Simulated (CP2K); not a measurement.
**AgCl (silver chloride) at Pade/SZV-MOLOPT-SR-GTH (core potential)**

What is the vertical ionisation energy of AgCl (silver chloride) at Pade/SZV-MOLOPT-SR-GTH (core potential)? 

The calculation is run with CP2K 2026.2.

### 1 Starting point

AgCl has 2 atoms, charge 0, and is taken as a singlet. SMILES: `[Cl][Ag]`. The coordinates come from a PBE0-D4/def2-TZVP relaxation.

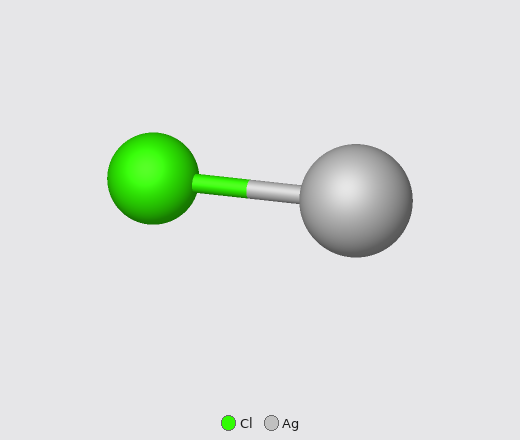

Viewed from a chosen angle; chlorine green, silver light grey.

### 2 A single-point energy at Pade/SZV-MOLOPT-SR-GTH (core potential)

Input file molecule.xyz:

```xyz
2

Cl     0.987600    -0.377500     0.491000
Ag    -0.958100     0.317400    -0.487000
```

Input file qs.inp:

```
&global
    project_name qs
    run_type ENERGY
    print_level MEDIUM
&end

&force_eval
    method QS
    &dft
        basis_set_file_name BASIS_MOLOPT
        potential_file_name GTH_POTENTIALS
        &qs
            method GPW
            eps_default 1.0E-10
        &end
        # real-space grids
        &mgrid
            cutoff 400
            rel_cutoff 50
            ngrids 4
        &end
        &poisson
            periodic NONE
            poisson_solver MULTIPOLE
        &end
        # self-consistent field
        &scf
            scf_guess ATOMIC
            eps_scf 1.0E-06
            max_scf 30
            &ot
                minimizer DIIS
                preconditioner FULL_SINGLE_INVERSE
            &end
            &outer_scf
                eps_scf 1.0E-06
                max_scf 10
            &end
        &end
        # exchange and correlation
        &xc
            &xc_functional PADE
            &end
        &end
        &print
            &moments
                periodic F
                reference COM
                max_moment 1
            &end
            &mo_cubes
                nlumo 3
                nhomo -1
                write_cube F
            &end
            &hirshfeld OFF
            &end
        &end
    &end
    # atoms, cell and kinds
    &subsys
        # vacuum box
        &cell
            abc 8.9 7.7 8
            periodic NONE
        &end
        &topology
            coord_file_name molecule.xyz
            coord_file_format XYZ
            &center_coordinates
            &end
        &end
        &kind Cl
            basis_set SZV-MOLOPT-SR-GTH-q7
            potential GTH-PADE-q7
        &end
        &kind Ag
            basis_set SZV-MOLOPT-SR-GTH-q11
            potential GTH-PADE-q11
        &end
    &end
&end
```

Started as:

```sh
$ OMP_NUM_THREADS=1 cp2k.psmp -i qs.inp -o qs.out
```

The log of the run:

```text
CP2K| version string:                                       CP2K version 2026.2
[...]
 GLOBAL| Method name                                                        CP2K
[...]
 GLOBAL| Run type                                                         ENERGY
[...]
 DFT| Spin restricted Kohn-Sham (RKS) calculation                            RKS
 DFT| Multiplicity                                                             1
[...]
 DFT| Charge                                                                   0
[...]
 FUNCTIONAL| PADE:
 QS| Method:                                                                 GPW
[...]
 QS| Density cutoff [a.u.]:                                                200.0
[...]
 QS| Relative density cutoff [a.u.]:                                        25.0
[...]
                             - Atoms:                                          2
[...]
                             - Spherical basis functions:                     13
[...]
 Number of electrons:                                                         18
[...]
     1 OT DIIS     0.80E-01    0.2     0.16187843       -51.6860372821 -5.17E+01
[...]
    15 OT DIIS     0.80E-01    0.4     0.00000038       -51.8578009646 -4.10E-11
  *** SCF run converged in    15 steps ***
[...]
  Overlap energy of the core charge distribution:               0.00000001362997
  Self energy of the core charge distribution:                -93.59704815638217
  Core Hamiltonian energy:                                     28.32759022760597
  Hartree energy:                                              21.94654684753625
  Exchange-correlation energy:                                 -8.53488989696406
  Total energy:                                               -51.85780096457405
[...]
                     Mulliken Population Analysis
 #  Atom  Element  Kind  Atomic population                           Net charge
       1     Cl       1          7.242063                             -0.242063
       2     Ag       2         10.757937                              0.242063
 # Total charge                             18.000000                 -0.000000
[...]
  Dipole moment [Debye]
    X= -0.3253605E+01 Y=  0.1176976E+01 Z= -0.1649807E+01  Total=      3.8331557
[...]
 HOMO - LUMO gap [eV] :    2.079602
 ENERGY| Total FORCE_EVAL ( QS ) energy [hartree]            -51.857800964574054
[...]
```

It took 6.9 s on 1 thread of Intel Xeon Platinum 8375C at 2.90GHz (Ice Lake), shared host; peak memory 0.51 GiB.

### 3 The doublet cation, same level

Input file gas.inp:

```
&GLOBAL
    PROJECT gas
    RUN_TYPE ENERGY
    PRINT_LEVEL MEDIUM
&END GLOBAL
&FORCE_EVAL
    METHOD QS
    &DFT
        BASIS_SET_FILE_NAME BASIS_MOLOPT
        POTENTIAL_FILE_NAME GTH_POTENTIALS
        CHARGE 1
        MULTIPLICITY 2
        UKS T
        &QS
            METHOD GPW
            EPS_DEFAULT 1.0E-10
        &END QS
        &MGRID
            CUTOFF 400
            REL_CUTOFF 50
            NGRIDS 4
        &END MGRID
        &POISSON
            PERIODIC NONE
            POISSON_SOLVER MULTIPOLE
        &END POISSON
        &SCF
            SCF_GUESS ATOMIC
            EPS_SCF 1.0E-06
            MAX_SCF 40
            &OT
                MINIMIZER CG
                PRECONDITIONER FULL_SINGLE_INVERSE
                LINESEARCH 3PNT
            &END OT
            &OUTER_SCF
                EPS_SCF 1.0E-06
                MAX_SCF 10
            &END OUTER_SCF
        &END SCF
        &XC
            &XC_FUNCTIONAL PADE
            &END XC_FUNCTIONAL
        &END XC
        &PRINT
            &MOMENTS
                PERIODIC F
                REFERENCE COM
                MAX_MOMENT 1
            &END MOMENTS
            &MO_CUBES
                NLUMO 5
                NHOMO -1
                WRITE_CUBE F
            &END MO_CUBES
            &HIRSHFELD OFF
            &END HIRSHFELD
        &END PRINT
    &END DFT
    &SUBSYS
        &CELL
            ABC 8.9 7.7 8
            PERIODIC NONE
        &END CELL
        &COORD
            Cl     0.987600    -0.377500     0.491000
            Ag    -0.958100     0.317400    -0.487000
        &END COORD
        &TOPOLOGY
            &CENTER_COORDINATES
            &END CENTER_COORDINATES
        &END TOPOLOGY
        &KIND Cl
            BASIS_SET SZV-MOLOPT-SR-GTH-q7
            POTENTIAL GTH-PADE-q7
        &END KIND
        &KIND Ag
            BASIS_SET SZV-MOLOPT-SR-GTH-q11
            POTENTIAL GTH-PADE-q11
        &END KIND
    &END SUBSYS
&END FORCE_EVAL
```

Started as:

```sh
$ OMP_NUM_THREADS=1 cp2k.psmp -i gas.inp -o gas.out
```

The log of the run:

```text
CP2K| version string:                                       CP2K version 2026.2
[...]
 GLOBAL| Method name                                                        CP2K
[...]
 GLOBAL| Run type                                                         ENERGY
[...]
 DFT| Spin unrestricted (spin-polarized) Kohn-Sham calculation               UKS
 DFT| Multiplicity                                                             2
[...]
 DFT| Charge                                                                   1
[...]
 FUNCTIONAL| PADE:
 QS| Method:                                                                 GPW
[...]
 QS| Density cutoff [a.u.]:                                                200.0
[...]
 QS| Relative density cutoff [a.u.]:                                        25.0
[...]
                             - Atoms:                                          2
[...]
                             - Spherical basis functions:                     13
[...]
 Number of electrons:                                                          9
[...]
     1 OT CG       0.64E-01    0.5     0.12005199       -51.1320135706 -5.11E+01
[...]
    22 OT CG       0.20E+00    0.7     0.00000070       -51.4812571894 -3.28E-11
  *** SCF run converged in    22 steps ***
[...]
  Overlap energy of the core charge distribution:               0.00000001362997
  Self energy of the core charge distribution:                -93.59704815638217
  Core Hamiltonian energy:                                     27.58509959937531
  Hartree energy:                                              22.66849737338325
  Exchange-correlation energy:                                 -8.13780601938517
  Total energy:                                               -51.48125718937881
[...]
                     Mulliken Population Analysis
 #  Atom  Element  Kind  Atomic population (alpha,beta) Net charge  Spin moment
       1     Cl       1         3.836597     2.951476     0.211927     0.885121
       2     Ag       2         5.163403     5.048524     0.788073     0.114879
 # Total charge and spin        9.000000     8.000000     1.000000     1.000000
[...]
  Dipole moment [Debye]
    X= -0.1049687E+01 Y=  0.3746973E+00 Z= -0.5267347E+00  Total=      1.2327575
[...]
 HOMO - LUMO gap [eV] :   -0.206805
 ENERGY| Total FORCE_EVAL ( QS ) energy [hartree]            -51.481257189378809
[...]
```

Wall time 3.6 min (1 thread of Intel Xeon Platinum 8375C at 2.90GHz (Ice Lake), shared host); peak memory 0.55 GiB.

### 4 Outcome

Level: Pade/SZV-MOLOPT-SR-GTH (core potential).

| quantity | value |
| --- | --- |
| singlet AgCl: total energy | -51.85780 Eh |
| singlet AgCl: dipole moment | 3.83 D |
| singlet AgCl: HOMO energy | -5.99 eV |
| singlet AgCl: LUMO energy | -3.91 eV |
| singlet AgCl: HOMO–LUMO gap | 2.08 eV |
| doublet cation: total energy | -51.48126 Eh |
| doublet cation: HOMO energy (highest over α and β) | -14.43 eV |
| doublet cation: ⟨S²⟩ | 0.751 |
| vertical ionisation energy (to the doublet cation) | 10.246 eV |

In words: The vertical ionisation energy comes to 10.25 eV (236 kcal/mol). −ε(HOMO) before ionisation, 5.99 eV, is 4.26 eV below this ionisation energy. In a minimal basis such a difference can be off by several eV, whatever the method.
